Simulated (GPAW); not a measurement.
**CaSe (honeycomb monolayer): G0W0 with GPAW, start to end**

Wanted: ground state, empty states, screening and self-energy for CaSe (honeycomb monolayer).

Program: GPAW 26.7.0. Level of theory: LDA and many-body steps on it, plane waves. Results are calculated unless marked as measured.

### 1. Starting point

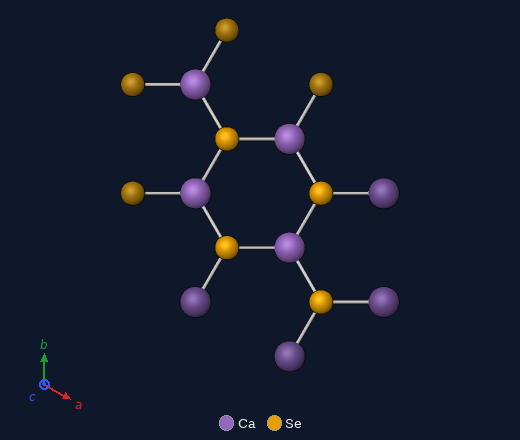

Start, viewed from above; calcium purple, selenium orange. 2×2×1 cells are drawn. Some periodic images of atoms are drawn too.

The cell holds 2 atoms: 1 Ca and 1 Se. Its edges and angles: a = 4.597 Å, b = 4.597 Å, c = 11.400 Å, α = 90.0°, β = 90.0°, γ = 120.0°. Vacuum lies along c.

The start is a generated structure, not a measured one.

### 2. Relaxation

This step: GPAW 26.7.0; DFT, LDA, plane waves, PAW.

A relaxation at this level of theory: leftover forces would pass straight into the levels.

run.py

```python
import json
import numpy as np
from gpaw.mpi import world
from ase import Atoms
from ase.constraints import FixSymmetry
from ase.filters import FrechetCellFilter
from ase.optimize import BFGS
from gpaw import GPAW, PW, FermiDirac

atoms = Atoms(['Ca', 'Se'],
    cell=[[4.5965310690, 0.0000000000, 0.0000000000],
      [-2.2982655345, 3.9807126750, 0.0000000000],
      [0.0000000000, 0.0000000000, 11.4000000000]],
    scaled_positions=[[0.3333333333, 0.6666666667, 0.4824561404],
      [0.6666666667, 0.3333333333, 0.5175438596]],
    pbc=(True, True, False))
atoms.set_constraint(FixSymmetry(atoms))
atoms.calc = GPAW(mode=PW(550),
    xc='LDA',
    kpts={'size': (6, 6, 1), 'gamma': True},
    occupations=FermiDirac(0.02),
    convergence={'density': 1e-5},
    txt='relax.txt')
steps = []
opt = BFGS(FrechetCellFilter(atoms, mask=[1, 1, 0, 0, 0, 1]), logfile='bfgs.log')
opt.attach(lambda: steps.append([atoms.get_potential_energy(), atoms.cell[:], atoms.positions.copy(), atoms.get_forces()]))
converged = opt.run(fmax=0.03, steps=50)
res = {'converged': bool(converged), 'steps': steps, 'cell': atoms.cell[:], 'frac': atoms.get_scaled_positions()}

if world.rank == 0:
    with open('result.json', 'w') as f:
        json.dump(res, f, default=lambda x: x.tolist())
```

Command:

```
> mpirun -n 8 gpaw python run.py
```

Numbers of over 12 decimals in the logs are rounded to 6 here.

The log of the run:

```text
Step     Time          Energy          fmax
BFGS:    0        -9.010868        0.266729
BFGS:    1        -9.013739        0.213542
BFGS:    2        -9.025798        0.223736
BFGS:    3        -9.028205        0.217428
BFGS:    4        -9.045395        0.340054
BFGS:    5        -9.054137        0.262375
BFGS:    6        -9.060632        0.023452
```

Run time: 29 s. Hardware: 8 MPI ranks of Arm Neoverse V1, shared host; peak memory 1.7 GiB.

Step by step:

```tsv
step	energy less that of the first step (eV)	largest force (eV/Å)
1	0.0000	0.1808
2	-0.0029	0.1884
3	-0.0149	0.2237
4	-0.0173	0.2174
5	-0.0345	0.1236
6	-0.0433	0.0653
7	-0.0498	0.0145
```

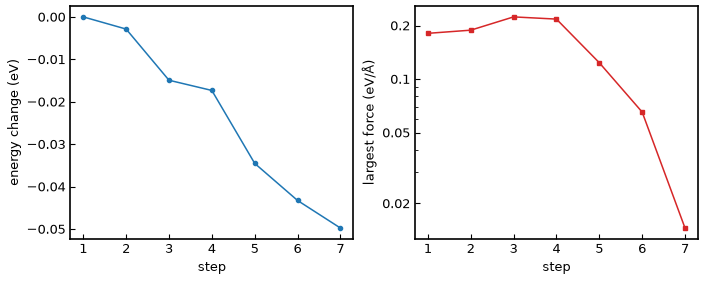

Energy and largest force along the relaxation.

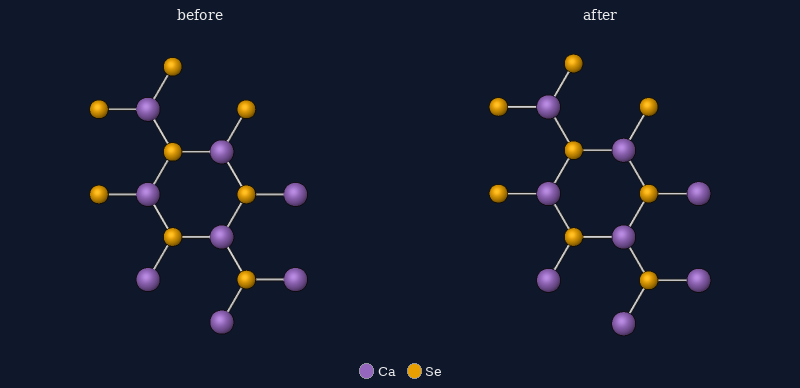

The structure before and after the relaxation, drawn at the same scale.

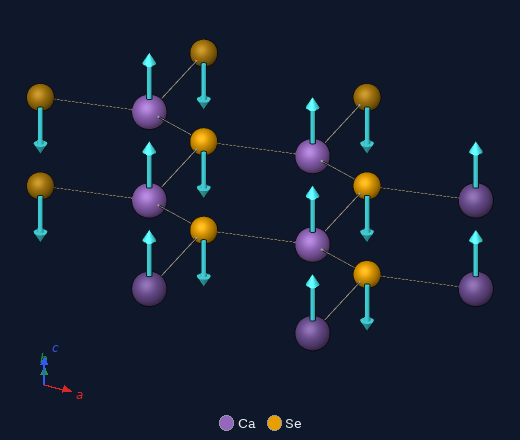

Displacements in the relaxation, exaggerated; the longest in the cell stands for 0.19 Å. 2×2×1 cells are drawn. Some periodic images of atoms are drawn too.

The atoms that moved most (Å):

```tsv
atom	dx	dy	dz	length
Ca1	0.000	0.000	0.187	0.187
Se2	0.000	0.000	-0.187	0.187
```

The relaxed structure:

```xyz
2
Lattice="4.6831 0.0000 0.0000 -2.3416 4.0557 0.0000 0.0000 0.0000 11.4000" Properties=species:S:1:pos:R:3
Ca    0.0000    2.7038    5.6868
Se    2.3416    1.3519    5.7135
```

### 3. Ground state

The ground-state density comes first.

run.py

```python
import json
import numpy as np
from gpaw.mpi import world
from ase import Atoms
from gpaw import GPAW, PW, FermiDirac

atoms = Atoms(['Ca', 'Se'],
    cell=[[4.6831452536, 0.0000000000, 0.0000000000],
      [-2.3415726268, 4.0557227592, 0.0000000000],
      [0.0000000000, 0.0000000000, 11.4000000000]],
    scaled_positions=[[0.3333333333, 0.6666666667, 0.4988429429],
      [0.6666666667, 0.3333333333, 0.5011809770]],
    pbc=(True, True, False))
calc = GPAW(mode=PW(450),
    xc='LDA',
    kpts={'size': (9, 9, 1), 'gamma': True},
    occupations=FermiDirac(0.001),
    nbands=-7,
    convergence={'density': 1e-6, 'bands': -3},
    maxiter=100,
    txt='gs.txt')
atoms.calc = calc
res = {'energy': atoms.get_potential_energy()}
kpts = calc.get_ibz_k_points()
res['kpts'] = kpts
res['eigenvalues'] = [calc.get_eigenvalues(kpt=k) for k in range(len(kpts))]
res['n_electrons'] = calc.get_number_of_electrons()
calc.write('gs.gpw')

if world.rank == 0:
    with open('result.json', 'w') as f:
        json.dump(res, f, default=lambda x: x.tolist())
```

Command:

```
> mpirun -n 8 gpaw python run.py
```

The log of the run:

```text
__  _  _
 | _ |_)|_||  |
 |__||  | ||/\| - 26.7.0

Input parameters:
  mode=PW(ecut=450.000000),
  convergence={'density': 1e-06, 'bands': -3},
  kpts=MonkhorstPack(size=(9, 9, 1), gamma=True),
  maxiter=100,
  nbands=-7,
  occupations=Occupations(name='fermi-dirac', width=0.001, fixmagmom=False),
  xc=XC(name='LDA')
  [... matrices ...]
Diagonalizing LCAO Hamiltonian
Converting LCAO to pw mode

        Ca   Se

Atoms  # Å, Bohr magnetons
|   | symbol |         x |        y |        z |    initial magnetic moments |
| 0 |     Ca | -0.000000 | 2.703815 | 5.686810 | ( 0.0000,  0.0000,  0.0000) |
| 1 |     Se |  2.341573 | 1.351908 | 5.713463 | ( 0.0000,  0.0000,  0.0000) |

Unit cell  # Å
| periodic |         x |        y |         z |   lengths |     angles |
|      yes |  4.683145 | 0.000000 |  0.000000 |  4.683145 |  90.000000 |
|      yes | -2.341573 | 4.055723 |  0.000000 |  4.683145 |  90.000000 |
|       no |  0.000000 | 0.000000 | 11.400000 | 11.400000 | 120.000000 |

Number of symmetries: 6
Symmetry operations  # r_c * U_cc + t_c -> r_c
|   | kind |            matrix            |
| 0 |  σ   |  1, 1, 0,  0,-1, 0,  0, 0, 1 |
| 1 |  E   |  1, 0, 0,  0, 1, 0,  0, 0, 1 |
| 2 |  C3  |  0, 1, 0, -1,-1, 0,  0, 0, 1 |
| 3 |  σ   |  0,-1, 0, -1, 0, 0,  0, 0, 1 |
| 4 |  σ   | -1, 0, 0,  1, 1, 0,  0, 0, 1 |
| 5 |  C3  | -1,-1, 0,  1, 0, 0,  0, 0, 1 |

BZ-sampling:
  Number of BZ points: 81
  Number of IBZ points: 12

  Monkhorst-Pack size: [9, 9, 1]
  Monkhorst-Pack shift: [0, 0, 0]

K-points  # in reciprocal-cell coordinates
|     |                                coordinates |     weight |
|   0 | (  0.00000000,   0.00000000,   0.00000000) | 0.01234568 |
|   1 | (  0.11111111,   0.00000000,   0.00000000) | 0.07407407 |
|   2 | (  0.22222222,  -0.11111111,   0.00000000) | 0.07407407 |
|   3 | (  0.22222222,   0.00000000,   0.00000000) | 0.07407407 |
|   4 | (  0.33333333,  -0.11111111,   0.00000000) | 0.14814815 |
|   5 | (  0.33333333,   0.00000000,   0.00000000) | 0.07407407 |
|   6 | (  0.33333333,   0.33333333,   0.00000000) | 0.02469136 |
|   7 | (  0.44444444,  -0.22222222,   0.00000000) | 0.07407407 |
|   8 | (  0.44444444,  -0.11111111,   0.00000000) | 0.14814815 |
|   9 | (  0.44444444,   0.00000000,   0.00000000) | 0.07407407 |
| ... |                                            |            |
|  11 | (  0.44444444,   0.44444444,   0.00000000) | 0.07407407 |

Plane wave coefficients: 4720
Cutoff: 450.000000 eV

Spin-components: 1 (collinear spins)
Bands:           15
Projectors:      10
Spin-degeneracy: 2
Datatype:        complex128

  Storage: CPU
  Wave functions: 13_366_080 bytes (1_670_760 per core)
  Projectors: 18_712_512 bytes (2_339_064 per core)
  [... matrices ...]
Parallelization:
  kpt:    4
  domain: 2
  band:   1

Density:
  Valence electrons: 16.0
  Components: 1
  Grid points: [24 24 56]
  Charge: 0.0  # |e|

Potential:
  Grid points: [24 24 56]

species:
  Ca:
    name:    Calcium
    Z:       20.0
    valence: 10
    core:    10
    charge:  0.0  # [|e|]
    compensation charges:
      type: gauss
      rc: 0.37  # [Å]
      lmax: 2
    cutoffs:
      filter: 2.10  # [Å]
      core: 1.17  # [Å]
    projectors
    | kind |    occ | energy [eV] | rcut [Å] |
    |   3s |  2.000 |     -46.826 |    1.175 |
    |   4s |  2.000 |      -3.864 |    1.175 |
    |   3p |  6.000 |     -27.986 |    1.154 |
    |    p |        |      -0.774 |    1.154 |
    |    d |        |       0.000 |    0.937 |

    Using partial waves for Ca as LCAO basis

  Se:
    name:    Selenium
    Z:       34.0
    valence: 6
    core:    28
    charge:  0.0  # [|e|]
    compensation charges:
      type: gauss
      rc: 0.27  # [Å]
      lmax: 2
    cutoffs:
      filter: 1.77  # [Å]
      core: 2.67  # [Å]
    projectors
    | kind |    occ | energy [eV] | rcut [Å] |
    |   4s |  2.000 |     -17.472 |    0.847 |
    |   4p |  4.000 |      -6.656 |    1.005 |
    |    s |        |       9.739 |    0.847 |
    |    p |        |      20.555 |    1.005 |
    |    d |        |       0.000 |    0.847 |

    Using partial waves for Se as LCAO basis

Reference energy: -84483.586495  # eV

eigensolver:
  PPCG
  Converge bands: -3
  niter=2

density mixing:
  MSR1-Mixer
  Pratt-step length: 0.05
  Maximum mixing coefficient: 0.75
  Old densities: 10
  SVD Regularization: 0.005
  Good broyden scale: 1.0
  Trust region scale: 1.0
  Backstep threshold: 4.0
  History deletion threshold: 6.0
  Fourier metric: weight=20.0, sigma=0.015

occupation numbers:
  Fermi-Dirac:
    width: 0.0010  # eV

poisson solver:
  ecut: 3600.000000  # eV

xc functional:
  name: None

Initialization done in: 2.235 s

convergence criteria:
- Maximum integral of absolute [dens]ity change: 1e-06 electrons / valence electron
- Maximum [total energy] change in last 3 cyles: 0.0005 eV / valence electron
- Maximum integral of absolute [eigenst]ate change: 4e-08 eV^2 / valence electron
maximum number of iterations: 100

SCF iterations
|iter     |     time |      energy | eigst |  dens |
|iter:   1|  |   -9.593310 | +2.04 |       |
|iter:   2|  |   -9.548808 | +0.56 | -0.97 |
|iter:   3|  |   -9.085128 | -0.37 | -1.01 |
|iter:   4|  |   -9.053504 | -0.33 | -1.48 |
|iter:   5|  |   -9.047737 | -0.55 | -1.78 |
|iter:   6|  |   -9.047849c| -0.75 | -2.43 |
|iter:   7|  |   -9.047842c| -0.56 | -2.97 |
|iter:   8|  |   -9.047841c| -0.94 | -3.44 |
|iter:   9|  |   -9.047842c| -2.28 | -4.11 |
|iter:  10|  |   -9.047842c| -3.05 | -4.59 |
|iter:  11|  |   -9.047842c| -3.56 | -5.33 |
|iter:  12|  |   -9.047842c| -3.98 | -5.79 |
|iter:  13|  |   -9.047842c| -4.37 | -6.28c|
|iter:  14|  |   -9.047842c| -4.88 | -6.80c|
|iter:  15|  |   -9.047842c| -5.32 | -7.16c|
|iter:  16|  |   -9.047842c| -5.68 | -7.63c|
|iter:  17|  |   -9.047842c| -5.91 | -8.14c|
|iter:  18|  |   -9.047842c| -6.31 | -8.65c|
|iter:  19|  |   -9.047842c| -6.52 | -9.03c|
|iter:  20|  |   -9.047842c| -6.85 | -9.35c|
|iter:  21|  |   -9.047842c| -7.08 | -9.37c|
|iter:  22|  |   -9.047842c| -7.39 | -9.74c|
|iter:  23|  |   -9.047842c| -7.69c| -9.44c|

Converged in 23 steps
SCF loop duration: 10.595 s (0.461 s/step)
Energy contributions relative to reference atoms: (reference = -84483.586495)
  [... matrices ...]
Energy contributions:
  Kinetic:          13.153530
  Coulomb:         -10.395266
  Zero:             -0.648472
  External:          0.000000
  Xc:              -11.157634
  Entropy:          -0.000000
  Spinorbit:         0.000000
  ----------------------------
  Free energy:      -9.047842
  Extrapolated:     -9.047842

dipole moment: (-1.829639, 1.056363, -0.016793)  # |e|*Ang

Fermi level: -2.612
Eigenvalues  # (at kpt = [0.000, 0.000, 0.000])
| band index |      eig [eV] | occ [0-2] |
|          0 |       -42.387 |     2.000 |
|          1 |       -23.808 |     2.000 |
|          2 |       -23.640 |     2.000 |
|          3 |       -23.640 |     2.000 |
|          4 |       -13.662 |     2.000 |
|          5 |        -3.796 |     2.000 |
|          6 |        -3.796 |     2.000 |
|          7 |        -3.432 |     2.000 |
|          8 |        -0.280 |     0.000 |
|          9 |         1.737 |     0.000 |
|         10 |         1.811 |     0.000 |
|         11 |         1.811 |     0.000 |
|         12 |         2.032 |     0.000 |
|         13 |         2.376 |     0.000 |
|         14 |         3.765 |     0.000 |

Gap: 2.992 eV
Transition (v -> c):
  (s=0, k=6, n=7, [0.33, 0.33, 0.00]) -> (s=0, k=0, n=8, [0.00, 0.00, 0.00])
Direct/indirect transitions are different
Direct gap: 3.152 eV
Transition at: (s=0, k=0, n=7, [0.00, 0.00, 0.00])
vacuum-level: 2.201  # V
# Writing to gs.gpw (mode='')
  [... matrices ...]
```

Wall time 16 s (8 MPI ranks); peak memory 1.3 GiB; 1.7 min of CPU time.

This step gave:

```yaml
total_energy: -9.048 eV
gap: 2.992 eV
k_of_the_valence_top: 0.3333, 0.3333, 0
k_of_the_conduction_bottom: 0, 0, 0
least_direct_gap: 3.152 eV
```

The gap is indirect, with the least direct gap 0.16 eV higher.

### 4. Empty states on the mesh, 6×6×1 mesh, 361 bands

The sums over transitions need many empty states on a uniform mesh; this step solves for them.

run.py

```python
import json
import numpy as np
from gpaw.mpi import world
from gpaw import GPAW

calc = GPAW('gs.gpw').fixed_density(kpts={'size': (6, 6, 1), 'gamma': True},
    parallel={'domain': 1, 'band': 1},
    txt='nscf.txt')
calc.diagonalize_full_hamiltonian(nbands=361)
calc.write('full.gpw', mode='all')
res = {}
kpts = calc.get_ibz_k_points()
res['kpts'] = kpts
res['eigenvalues'] = [calc.get_eigenvalues(kpt=k) for k in range(len(kpts))]
res['n_electrons'] = calc.get_number_of_electrons()

if world.rank == 0:
    with open('result.json', 'w') as f:
        json.dump(res, f, default=lambda x: x.tolist())
```

Command:

```
> mpirun -n 7 gpaw python run.py
```

The log of the run:

```text
Diagonalizing LCAO Hamiltonian
Converting LCAO to pw mode
convergence criteria:
- Maximum integral of absolute [eigenst]ate change: 4e-08 eV^2 / valence electron
maximum number of iterations: 100

SCF iterations
|iter     |     time |      energy | eigst |  dens |
|iter:   1|  |             | +2.03 |       |
|iter:   2|  |             | +0.63 |       |
|iter:   3|  |             | -0.18 |       |
[...]
|iter:  42|  |             | -7.10 |       |
|iter:  43|  |             | -7.27 |       |
|iter:  44|  |             | -7.45c|       |
SCF steps: 44
  __  _  _
 | _ |_)|_||  |
 |__||  | ||/\| - 26.7.0

Input parameters:
  mode=PW(ecut=450.000000),
  convergence={'density': 1e-06, 'bands': -3},
  gpts=array([24, 24, 56]),
  kpts=MonkhorstPack(size=(6, 6, 1), gamma=True),
  maxiter=100,
  nbands=15,
  occupations=Occupations(name='fermi-dirac', width=0.001, fixmagmom=False),
  parallel={'domain': 1, 'band': 1},
  xc=XC(name='LDA')
Matrix size: 4641x4641
# Writing to full.gpw (mode='all')
  [... matrices ...]

timing:  # [seconds]
  Total: 125.009  # ━━━━━━━━━━━━━━━━━━━━━━━━━━━━━━━━━━━━━━━━━━━━━━━━━━━━━━━━━
```

Wall time 2.2 min (7 MPI ranks); peak memory 11 GiB; 15 min of CPU time.

Numbers from this step:

| Item | Value |
| --- | --- |
| gap | 2.992 eV |
| k of the valence top | 0.3333, 0.3333, 0 |
| k of the conduction bottom | 0, 0, 0 |
| least direct gap | 3.152 eV |
| k points computed | 7 |
| lowest point of the top converged band, above the valence top | 80.5112 eV |

On this mesh the gap is 2.992 eV.

[end of part 1 of 2]

[Paths, hosts, dates, memory and timing lines, banners, echoed tables and standing remarks are left out of the program output.]

[Logs are printed without paths, hosts, clocks, repeated set-up lines and the standing remarks that a program may print on its own settings, such as how far it seeks lower states.]

[Runs of the session that timed out or met a known fault of the program may be left out.]

[Hosts, paths, dates, database ids (printed as entryN), source tags and the programs' standing remarks are cut or masked in the printed files.]
